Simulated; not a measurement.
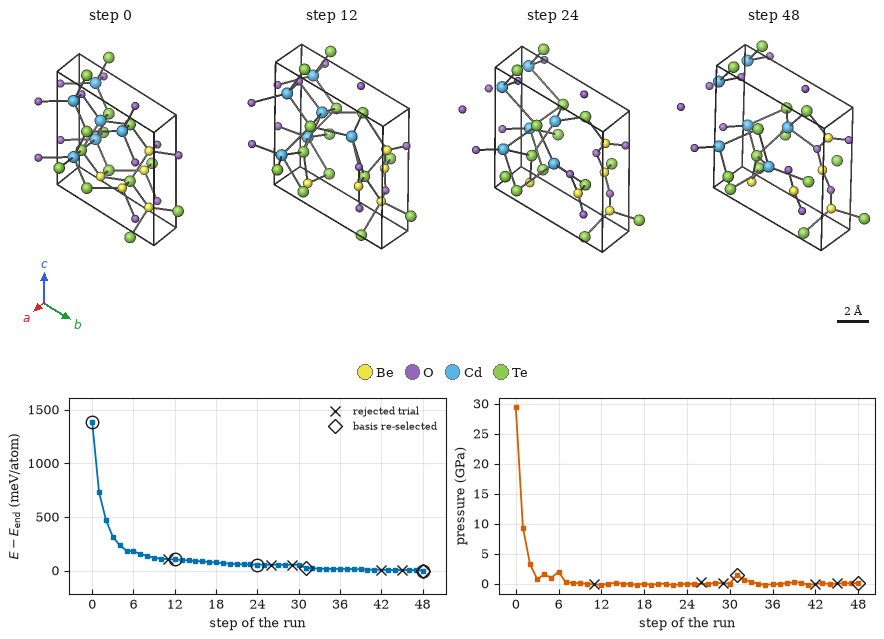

Frames of a relaxation of solid Be4Cd4Te5O3 (a generated structure, set up in P1) (coarse preliminary run), marked on the history of the run. Style: ball-and-stick. Shown: the cell of the calculation, slightly off an axis.

Case: elements placed on the wurtzite lattice with like neighbours.

Theory: DFT PBE, scalar-relativistic, plane waves, PAW. Settings: plane-wave cutoff 420 eV; k-point mesh 2 × 2 × 2; occupations gaussian; smearing width 0.1 eV; mesh shifted by (0.5, 0.5, 0.5); no spin polarisation; cell and atoms relaxed; force threshold 0.04 eV/Å; at most 50 steps.

Question: What happens along the run?

Answer: The relaxation stopped without meeting its thresholds, so the last structure isn't shown to be converged. The energy falls by 1388 meV per atom in 41 accepted moves (48 points after the start). The largest force component goes from 7 to 0.041 eV/Å. The pressure goes from 29.48 to 0.09 GPa. The line search rejected the trial steps at points 11, 26, 29, 42, 45 of the run. At 2 points the geometry stayed and the basis and grid were re-selected for the new cell (energy shift of 26.9 meV per atom at most each time). A Cd atom moves most relative to the cell: 3.23 Å roughly along [−1 −1 −3]. By element the largest moves are Cd 3.23 Å, Be 2.80 Å, O 1.93 Å, Te 1.77 Å. The volume changes by +48.9 %, with a 6.111 → 7.482 Å (+22.4 %), b 7.544 → 8.208 Å (+8.8 %), c 7.544 → 8.185 Å (+8.5 %), α 120.0° → 116.7°, β 90.0° → 89.2°, γ 90.0° → 92.0°. Some distances before and after: Cd–O 2.307 → 7.457 Å, Be–Te 2.298 → 5.503 Å, Be–Te 2.327 → 5.156 Å, Cd–Te 2.230 → 4.557 Å. New bonds form, among them: Be–O (2.31 → 1.44 Å), Be–O (2.32 → 1.49 Å), Be–O (2.35 → 1.46 Å), Cd–O (4.42 → 2.39 Å). Bonds break, among them: Be–Te (2.26 → 3.55 Å), Be–Te (2.30 → 4.01 Å), Be–Te (2.30 → 5.50 Å), Be–Te (2.33 → 5.16 Å). Bond angles that change, for instance: Be–Te–Cd 108.9° → 65.4°, Be–Te–Be 111.6° → 77.4°, Cd–Te–Cd 107.8° → 78.3°. The space group stays P1 (No. 1). From step 0 to 12: a Be atom moves most (1.30 Å), volume +23.6 %, energy −1285 meV per atom. From step 12 to 24: a Cd atom moves most (1.90 Å), volume +9.2 %, energy −47.4 meV per atom. From step 24 to 48: a Cd atom moves most (1.24 Å), volume +10.4 %, energy −55.3 meV per atom.

Timing: the PBE cell relaxation behind this (16 atoms in its input) lasted 5.2 min of wall time on 4 threads of Arm Neoverse V2, with a peak memory of 1.3 GiB. The command was `dft run input.yaml --threads 4 --pin off --max-ram 9216MiB --backend cpu --events-out ev --progress --plain --runs-dir out`. The host was shared, so the time is rough. The program was a development build.
